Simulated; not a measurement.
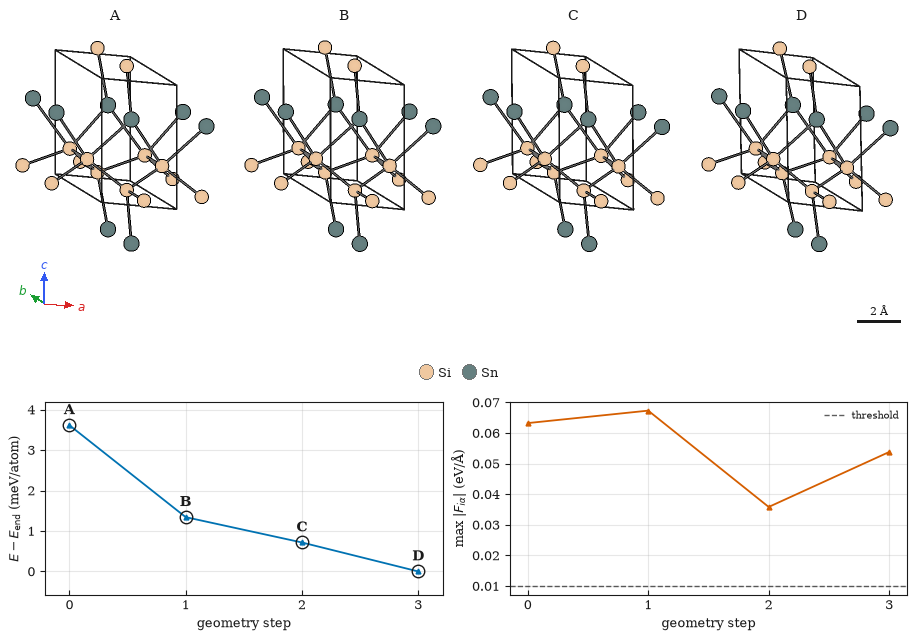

Frames of a relaxation of crystalline Si2Sn (a generated structure, set up in Pm), marked on the history of the run. A ball-and-stick model of the cell of the calculation, seen slightly off an axis.

Level of theory: DFT PBE, scalar-relativistic, plane waves, PAW. Settings: plane-wave cutoff 420 eV; k-point mesh 10 × 6 × 6; occupations gaussian; smearing width 0.1 eV; no spin polarisation; cell and atoms relaxed; force threshold 0.01 eV/Å; at most 80 steps.

Q: What happens along the run?

A: The run was cut off at its time limit before the relaxation converged, so the last structure is only a point on the way. After 3 geometry steps the energy has fallen by 3.6 meV per atom. The largest force component goes from 0.063 to 0.054 eV/Å. Pressure: 0.04 GPa at the start and −0.08 GPa at the end. The largest moves relative to the cell, 0.045 Å, are those of Si and Sn atoms. By element the largest moves are Sn 0.045 Å, Si 0.045 Å. The drawn cell changes as follows: a 3.801 → 3.750 Å (−1.3 %), b 6.297 → 6.379 Å (+1.3 %), c 5.971 → 6.002 Å (+0.5 %), β 99.5° → 102.1°; the volume changes by −0.4 %. Near-neighbour distances that change, for instance: Si–Sn 3.013 → 3.077 Å, Si–Sn 2.792 → 2.760 Å, Si–Si 2.338 → 2.358 Å, Si–Si 2.363 → 2.350 Å. Bond angles that change, for instance: Si–Sn–Si 153.9° → 157.7°, Si–Si–Sn 99.7° → 96.4°, Si–Si–Sn 130.5° → 133.7°. The space group stays Pm (No. 6). From step 0 to 1: Si atoms move most (0.02 Å), energy −2.3 meV per atom. From step 1 to 2: energy −0.6 meV per atom. From step 2 to 3: Sn atoms move most (0.03 Å), volume −0.2 %, energy −0.7 meV per atom.

```
step  E − E(0), meV/atom  largest force component, eV/Å  pressure, GPa  volume, Å³/atom
   0                0.00                         0.0633           0.04           23.490
   1               -2.27                         0.0673          -0.01           23.466
   2               -2.90                         0.0359          -0.01           23.452
   3               -3.61                         0.0538          -0.08           23.396
```

Cost: the PBE cell relaxation behind this (6 atoms in its input) was stopped at its time limit after 3.8 min of wall time on one thread of Arm Neoverse V1, with a peak memory of 0.64 GiB. Launch command: `dft run input.yaml --threads 1 --pin off --max-ram 2560MiB --backend cpu --events-out ev --progress --plain --runs-dir out`. The host was shared with other jobs. The program was a development build.
